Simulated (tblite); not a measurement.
**Geometry relaxation, with input and output: C4H12PSi2 (part 1 of 4)**

C4H12PSi2, multiplicity 2, computed with GFN2-xTB geometry optimisation, gas phase (tblite 0.8.0).

It belongs to a series of runs on one base structure; here: H removed from P.

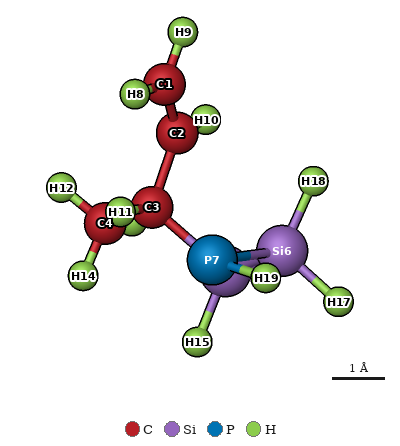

Fig. 1: The structure as given in the input (ball-and-stick view, seen at a tilt; atoms are numbered from 1 in the order of the input). Bond lengths as drawn: C–C 1.34 to 1.54 Å, C–H 1.08 to 1.11 Å, C–Si 1.90 Å, H–P 1.42 Å, H–Si 1.48 to 1.49 Å, P–Si 2.23 Å and Si–Si 2.30 Å.

**Input file**
```
{"job": {"kind": "relax", "xc": "GFN2-xTB", "basis": "xTB"}, "charge": 0, "multiplicity": 2}
C     -1.291200     1.958700     0.693700
C     -1.362700     0.932300    -0.165400
C     -0.846500    -0.467400     0.176000
C     -2.029300    -1.444500     0.078200
Si     0.627400    -0.985900    -0.902000
Si     2.421300     0.375500    -0.451300
P      3.020400     0.279600     1.693500
H     -0.868900     1.869500     1.694000
H     -1.682700     2.932800     0.413200
H     -1.815700     1.083200    -1.130500
H     -0.500200    -0.486800     1.208500
H     -2.847300    -1.153200     0.756500
H     -2.440900    -1.513600    -0.919700
H     -1.714100    -2.461700     0.379900
H      0.960500    -2.399100    -0.620900
H      0.243200    -0.896800    -2.336100
H      3.611600    -0.034800    -1.244700
H      2.131900     1.791100    -0.776600
H      4.373400     0.630400     1.446400
```

The first line tells a small driver script what to run in tblite; the rest is the geometry in Å.

Run on 1 CPU thread, shared host.

Command:
```bash
OMP_NUM_THREADS=1 python <driver script> task.json out
```

**The program's output**
```
step      E/eV     max force
  0    -559.53002    1.596
  1    -559.58653    0.772
  2    -559.60354    0.420
  3    -559.61083    0.222
  4    -559.61582    0.180
  5    -559.62072    0.215
  6    -559.62489    0.221
  7    -559.62855    0.176
  8    -559.63203    0.164
  9    -559.63474    0.122
 10    -559.63657    0.099
 11    -559.63801    0.091
 12    -559.63952    0.127
 13    -559.64118    0.130
 14    -559.64274    0.080
 15    -559.64396    0.088
 16    -559.64492    0.088
 17    -559.64577    0.074
 18    -559.64670    0.080
 19    -559.64783    0.102
 20    -559.64910    0.083
 21    -559.65033    0.092
 22    -559.65146    0.084
 23    -559.65278    0.107
 24    -559.65461    0.128
 25    -559.65696    0.142
 26    -559.65942    0.158
 27    -559.66169    0.114
 28    -559.66386    0.131
 29    -559.66628    0.130
 30    -559.66889    0.118
 31    -559.67097    0.097
 32    -559.67100    0.205
 33    -559.67334    0.112
 34    -559.67446    0.083
 35    -559.67954    0.134
 36    -559.68200    0.156
 37    -559.68619    0.195
 38    -559.69031    0.150
 39    -559.69395    0.222
 40    -559.69646    0.151
 41    -559.69895    0.116
 42    -559.70245    0.206
 43    -559.70427    0.160
 44    -559.70784    0.130
 45    -559.71110    0.134
 46    -559.71416    0.161
 47    -559.71629    0.137
 48    -559.71790    0.187
 49    -559.71978    0.092
 50    -559.72106    0.078
 51    -559.72205    0.081
 52    -559.72351    0.071
 53    -559.72496    0.080
 54    -559.72646    0.091
 55    -559.72784    0.093
 56    -559.72907    0.076
 57    -559.73014    0.064
 58    -559.73096    0.055
 59    -559.73145    0.119
 60    -559.73211    0.067
 61    -559.73272    0.049
 62    -559.73351    0.054
 63    -559.73391    0.059
 64    -559.73447    0.051
 65    -559.73491    0.043
 66    -559.73532    0.036
 67    -559.73561    0.038
 68    -559.73589    0.048
 69    -559.73624    0.050
 70    -559.73666    0.042
 71    -559.73704    0.038
 72    -559.73732    0.038
 73    -559.73754    0.030
 74    -559.73779    0.030
 75    -559.73806    0.035
 76    -559.73825    0.026
 77    -559.73836    0.023
 78    -559.73845    0.022
 79    -559.73857    0.025
 80    -559.73870    0.022
 81    -559.73880    0.025
 82    -559.73887    0.021
 83    -559.73895    0.023
 84    -559.73905    0.032
 85    -559.73917    0.029
 86    -559.73927    0.021
 87    -559.73936    0.021
 88    -559.73945    0.026
 89    -559.73956    0.026
 90    -559.73965    0.017
 91    -559.73969    0.013
 92    -559.73973    0.012
 93    -559.73979    0.023
 94    -559.73991    0.037
 95    -559.74009    0.042
 96    -559.74027    0.031
 97    -559.74039    0.030
 98    -559.74047    0.025
 99    -559.74058    0.028
100    -559.74072    0.037
101    -559.74087    0.033
102    -559.74097    0.023
103    -559.74105    0.027
104    -559.74117    0.032
105    -559.74136    0.037
106    -559.74158    0.035
107    -559.74174    0.026
108    -559.74185    0.031
109    -559.74195    0.028
110    -559.74212    0.037
111    -559.74234    0.033
112    -559.74246    0.015
113    -559.74252    0.014
114    -559.74256    0.015
115    -559.74263    0.020
116    -559.74272    0.020
117    -559.74282    0.018
118    -559.74289    0.016
119    -559.74293    0.014
120    -559.74297    0.014
121    -559.74300    0.009
```

**Trajectory as extended XYZ (Å, eV, eV/Å), 43 of the 122 frames kept, from step=0 to step=121**
```
19
Properties=species:S:1:pos:R:3:forces:R:3 step=0 energy=-559.53002
C    -1.2912    1.9587    0.6937   -0.1270  -0.5590  -0.6180
C    -1.3627    0.9323   -0.1654    0.7270   0.0730   1.4190
C    -0.8465   -0.4674    0.1760   -1.0820   0.5790  -0.3630
C    -2.0293   -1.4445    0.0782    0.0380  -0.5340   0.5990
Si    0.6274   -0.9859   -0.9020    0.0480  -0.2100  -0.5220
Si    2.4213    0.3755   -0.4513    0.3740   0.2090  -0.1120
P     3.0204    0.2796    1.6935    0.4610   0.1800  -0.0420
H    -0.8689    1.8695    1.6940   -0.1130  -0.0140  -0.4350
H    -1.6827    2.9328    0.4132    0.1390  -0.2300   0.1700
H    -1.8157    1.0832   -1.1305    0.0200  -0.1870  -0.1110
H    -0.5002   -0.4868    1.2085   -0.0270   0.2100   0.1870
H    -2.8473   -1.1532    0.7565    0.3230   0.0210  -0.2140
H    -2.4409   -1.5136   -0.9197    0.0590   0.1040  -0.2130
H    -1.7141   -2.4617    0.3799   -0.0930   0.4770  -0.1720
H     0.9605   -2.3991   -0.6209   -0.1470   0.1060  -0.0530
H     0.2432   -0.8968   -2.3361    0.0390  -0.0770   0.2950
H     3.6116   -0.0348   -1.2447   -0.2330   0.1790   0.0740
H     2.1319    1.7911   -0.7766    0.1120  -0.1660   0.0150
H     4.3734    0.6304    1.4464   -0.5170  -0.1620   0.0970
19
Properties=species:S:1:pos:R:3:forces:R:3 step=3 energy=-559.61083
C    -1.2927    1.9533    0.6880   -0.0050  -0.0840  -0.0930
C    -1.3494    0.9262   -0.1450   -0.0070  -0.0160   0.0750
C    -0.8733   -0.4570    0.1737    0.0770  -0.1040   0.0130
C    -2.0327   -1.4539    0.0858   -0.0020   0.0420  -0.0440
Si    0.6261   -0.9891   -0.9157   -0.0590   0.1030   0.1030
Si    2.4335    0.3821   -0.4538   -0.0020  -0.0100   0.0470
P     3.0338    0.2864    1.6923   -0.0920   0.0420   0.0180
H    -0.8730    1.8689    1.6768    0.0470  -0.0320   0.0030
H    -1.6768    2.9235    0.4185    0.0380  -0.0040  -0.0010
H    -1.8073    1.0718   -1.1206    0.1070  -0.1730   0.0890
H    -0.5044   -0.4769    1.2086   -0.0930   0.1280  -0.0140
H    -2.8385   -1.1519    0.7518   -0.0410   0.0270   0.0370
H    -2.4361   -1.5096   -0.9222    0.0360   0.0400  -0.0610
H    -1.7133   -2.4514    0.3763    0.0660  -0.0060  -0.0040
H     0.9529   -2.3955   -0.6234   -0.1320   0.0260  -0.0380
H     0.2436   -0.9006   -2.3279   -0.0430  -0.0550  -0.0380
H     3.6041   -0.0267   -1.2437    0.0050   0.1050  -0.0720
H     2.1373    1.7854   -0.7764    0.0790  -0.0020  -0.0170
H     4.3567    0.6245    1.4495    0.0220  -0.0280  -0.0020
19
Properties=species:S:1:pos:R:3:forces:R:3 step=6 energy=-559.62489
C    -1.2910    1.9470    0.6844    0.0420   0.0610   0.0880
C    -1.3467    0.9155   -0.1364    0.0180  -0.0610  -0.0470
C    -0.8733   -0.4642    0.1778   -0.0060   0.0820   0.0480
C    -2.0352   -1.4526    0.0825    0.0450  -0.0440   0.0620
Si    0.6198   -0.9780   -0.9101    0.0520  -0.0180  -0.0450
Si    2.4367    0.3827   -0.4493   -0.0350  -0.0120  -0.0170
P     3.0261    0.2951    1.6954   -0.0490   0.0400   0.0450
H    -0.8680    1.8642    1.6706    0.0590  -0.0250   0.0750
H    -1.6699    2.9197    0.4188    0.0160  -0.0120  -0.0470
H    -1.7918    1.0442   -1.1095   -0.0740  -0.0500  -0.2020
H    -0.5173   -0.4582    1.2104    0.0170  -0.0450   0.1780
H    -2.8398   -1.1487    0.7532    0.0020  -0.0260  -0.0520
H    -2.4291   -1.5027   -0.9297    0.0080   0.0190  -0.0140
H    -1.7052   -2.4485    0.3739   -0.0340   0.0130  -0.0350
H     0.9312   -2.3901   -0.6294   -0.0960   0.0160  -0.0150
H     0.2379   -0.9093   -2.3281   -0.0310  -0.0120   0.0350
H     3.6023   -0.0091   -1.2537    0.0150   0.0590  -0.0540
H     2.1502    1.7843   -0.7789    0.0420   0.0460  -0.0130
H     4.3534    0.6181    1.4507    0.0080  -0.0340   0.0120
19
Properties=species:S:1:pos:R:3:forces:R:3 step=9 energy=-559.63474
C    -1.2841    1.9428    0.6863    0.0150  -0.0390  -0.0700
C    -1.3450    0.9085   -0.1360   -0.0180   0.1090  -0.0510
C    -0.8707   -0.4635    0.1916    0.0100   0.0070   0.0830
C    -2.0318   -1.4530    0.0832    0.0270   0.0380  -0.0290
Si    0.6189   -0.9703   -0.9089   -0.0320  -0.0270   0.0140
Si    2.4364    0.3833   -0.4483    0.0470   0.0640  -0.0430
P     3.0139    0.3085    1.7028    0.0310   0.0460  -0.0300
H    -0.8563    1.8571    1.6742   -0.0130  -0.0030  -0.0600
H    -1.6611    2.9150    0.4131    0.0370  -0.0180   0.0020
H    -1.7864    1.0146   -1.1212   -0.0010   0.0400   0.0510
H    -0.5267   -0.4492    1.2326    0.0150  -0.0880   0.0190
H    -2.8414   -1.1501    0.7480    0.0040  -0.0440  -0.0380
H    -2.4205   -1.4942   -0.9348    0.0510   0.0130   0.0740
H    -1.7023   -2.4479    0.3681   -0.0330  -0.0620  -0.0080
H     0.8999   -2.3854   -0.6361   -0.0260  -0.0660   0.0150
H     0.2281   -0.9176   -2.3243   -0.0360   0.0340   0.0220
H     3.6021    0.0140   -1.2691   -0.0190   0.0210   0.0050
H     2.1668    1.7893   -0.7825    0.0040   0.0250   0.0060
H     4.3503    0.6073    1.4540   -0.0630  -0.0490   0.0370
19
Properties=species:S:1:pos:R:3:forces:R:3 step=12 energy=-559.63952
C    -1.2788    1.9416    0.6815    0.0050   0.0460  -0.0220
C    -1.3436    0.9101   -0.1403    0.0400  -0.1050   0.0600
C    -0.8684   -0.4608    0.2040    0.0100  -0.0490  -0.0530
C    -2.0255   -1.4520    0.0844   -0.0070  -0.0450   0.0330
Si    0.6163   -0.9706   -0.9053    0.0160  -0.0100   0.0530
Si    2.4395    0.3905   -0.4527   -0.0360   0.0070  -0.0010
P     3.0083    0.3201    1.7023   -0.0780   0.0190  -0.0350
H    -0.8521    1.8532    1.6689    0.0010  -0.0020  -0.0430
H    -1.6529    2.9129    0.4100    0.0140   0.0640  -0.0130
H    -1.7865    1.0083   -1.1245    0.0090   0.0390   0.0420
H    -0.5282   -0.4570    1.2469    0.0000  -0.0030  -0.0340
H    -2.8423   -1.1564    0.7412   -0.0190  -0.0100   0.0260
H    -2.4107   -1.4885   -0.9314    0.0330   0.0160  -0.0540
H    -1.7060   -2.4535    0.3637    0.0030   0.0010  -0.0030
H     0.8825   -2.3916   -0.6370   -0.0070  -0.0260   0.0110
H     0.2185   -0.9162   -2.3194   -0.0320   0.0400   0.0310
H     3.6012    0.0265   -1.2762    0.0220  -0.0030  -0.0120
H     2.1742    1.7965   -0.7836   -0.0170   0.0450  -0.0020
H     4.3445    0.5964    1.4599    0.0460  -0.0260   0.0160
19
Properties=species:S:1:pos:R:3:forces:R:3 step=14 energy=-559.64274
C    -1.2740    1.9426    0.6741    0.0170   0.0450   0.0410
C    -1.3399    0.9053   -0.1389    0.0110  -0.0590   0.0390
C    -0.8660   -0.4640    0.2110   -0.0260  -0.0400  -0.0370
C    -2.0219   -1.4541    0.0863   -0.0490  -0.0600   0.0020
Si    0.6150   -0.9721   -0.8980    0.0680  -0.0350  -0.0240
Si    2.4399    0.3979   -0.4569   -0.0570  -0.0130  -0.0250
P     2.9984    0.3317    1.6983   -0.0440   0.0180  -0.0030
H    -0.8491    1.8502    1.6595    0.0390   0.0240   0.0460
H    -1.6444    2.9163    0.4066    0.0090   0.0410  -0.0460
H    -1.7844    1.0063   -1.1204   -0.0010  -0.0090  -0.0250
H    -0.5297   -0.4635    1.2540    0.0130   0.0290  -0.0050
H    -2.8444   -1.1626    0.7380   -0.0050   0.0020   0.0330
H    -2.3989   -1.4824   -0.9322    0.0040  -0.0020  -0.0750
H    -1.7084   -2.4590    0.3602    0.0220   0.0080   0.0050
H     0.8679   -2.3994   -0.6366    0.0100   0.0220   0.0070
H     0.2078   -0.9112   -2.3121   -0.0120   0.0360   0.0680
H     3.6017    0.0365   -1.2826    0.0110  -0.0090  -0.0040
H     2.1785    1.8060   -0.7845   -0.0320   0.0320  -0.0090
H     4.3421    0.5846    1.4667    0.0210  -0.0320   0.0120
19
Properties=species:S:1:pos:R:3:forces:R:3 step=17 energy=-559.64577
C    -1.2675    1.9454    0.6708    0.0220  -0.0350   0.0190
C    -1.3370    0.8998   -0.1343   -0.0220   0.0640  -0.0110
C    -0.8660   -0.4710    0.2150   -0.0070   0.0260   0.0210
C    -2.0236   -1.4603    0.0858    0.0070   0.0240  -0.0400
Si    0.6192   -0.9764   -0.8931   -0.0270   0.0090   0.0130
Si    2.4357    0.4044   -0.4641    0.0170   0.0260  -0.0140
P     2.9863    0.3446    1.6941    0.0140   0.0220  -0.0030
H    -0.8418    1.8517    1.6565    0.0290   0.0580   0.0360
H    -1.6348    2.9217    0.3984    0.0390  -0.0560  -0.0260
H    -1.7816    1.0028   -1.1174    0.0140  -0.0350   0.0090
H    -0.5297   -0.4664    1.2585   -0.0010   0.0040  -0.0120
H    -2.8466   -1.1683    0.7382    0.0100  -0.0170  -0.0190
H    -2.3885   -1.4782   -0.9393   -0.0260  -0.0360   0.0130
H    -1.7081   -2.4644    0.3577    0.0030  -0.0120  -0.0050
H     0.8571   -2.4048   -0.6352    0.0410  -0.0060   0.0070
H     0.1968   -0.9024   -2.2990   -0.0070   0.0220   0.0030
H     3.6023    0.0444   -1.2879   -0.0240  -0.0020   0.0150
H     2.1781    1.8170   -0.7864   -0.0380  -0.0160  -0.0140
H     4.3401    0.5697    1.4743   -0.0440  -0.0400   0.0080
19
Properties=species:S:1:pos:R:3:forces:R:3 step=20 energy=-559.64910
C    -1.2554    1.9458    0.6730    0.0160   0.0000  -0.0230
C    -1.3355    0.8991   -0.1293    0.0420  -0.0600   0.0220
C    -0.8682   -0.4737    0.2204    0.0230   0.0090  -0.0050
C    -2.0239   -1.4656    0.0806    0.0530   0.0160   0.0290
Si    0.6206   -0.9801   -0.8852   -0.0540   0.0490   0.0390
Si    2.4318    0.4157   -0.4741    0.0060   0.0000   0.0670
P     2.9721    0.3635    1.6885   -0.0500   0.0130  -0.0030
H    -0.8273    1.8652    1.6606   -0.0030   0.0250  -0.0410
H    -1.6163    2.9189    0.3831    0.0300  -0.0070   0.0150
H    -1.7773    0.9937   -1.1146   -0.0010   0.0200   0.0360
H    -0.5297   -0.4690    1.2626   -0.0360  -0.0150   0.0130
H    -2.8475   -1.1782    0.7345   -0.0040  -0.0150  -0.0510
H    -2.3824   -1.4810   -0.9472   -0.0290  -0.0310   0.0440
H    -1.7074   -2.4709    0.3531   -0.0050   0.0270  -0.0310
H     0.8544   -2.4109   -0.6321    0.0470   0.0190  -0.0020
H     0.1829   -0.8872   -2.2826   -0.0010  -0.0050  -0.0550
H     3.5994    0.0521   -1.2912   -0.0030   0.0020  -0.0070
H     2.1684    1.8274   -0.7920   -0.0390  -0.0170  -0.0310
H     4.3315    0.5444    1.4844    0.0090  -0.0310  -0.0150
19
Properties=species:S:1:pos:R:3:forces:R:3 step=23 energy=-559.65278
C    -1.2382    1.9453    0.6714    0.0200   0.0370  -0.0250
C    -1.3284    0.8929   -0.1213    0.0170   0.0010   0.0010
C    -0.8681   -0.4772    0.2289    0.0030  -0.0510   0.0300
C    -2.0186   -1.4696    0.0771   -0.0420  -0.0380   0.0110
Si    0.6162   -0.9777   -0.8739    0.0670   0.0000  -0.0840
Si    2.4282    0.4287   -0.4767   -0.0350  -0.0240   0.0070
P     2.9505    0.3887    1.6835    0.0040   0.0210   0.0580
H    -0.8101    1.8839    1.6592    0.0180  -0.0330  -0.0200
H    -1.5903    2.9149    0.3672   -0.0090   0.0690  -0.0020
H    -1.7718    0.9846   -1.1052   -0.0200   0.0350   0.0060
H    -0.5357   -0.4740    1.2710   -0.0210  -0.0300   0.0700
H    -2.8494   -1.1912    0.7231   -0.0300   0.0190   0.0160
H    -2.3790   -1.4883   -0.9494    0.0090   0.0130  -0.0100
H    -1.7057   -2.4757    0.3437    0.0370  -0.0230   0.0090
H     0.8577   -2.4125   -0.6294    0.0320   0.0860  -0.0170
H     0.1673   -0.8713   -2.2708    0.0260  -0.0280  -0.0030
H     3.5942    0.0626   -1.2962   -0.0190   0.0090   0.0040
H     2.1514    1.8360   -0.8038   -0.0340  -0.0250  -0.0350
H     4.3201    0.5090    1.4938   -0.0240  -0.0370  -0.0150
```

Run time: the GFN2-xTB geometry optimisation behind this (19 atoms in its input) took 1.2 s of wall time on one thread of Arm Neoverse V1, with a peak memory of 0.18 GiB. The machine was shared with other jobs, which can slow a run.
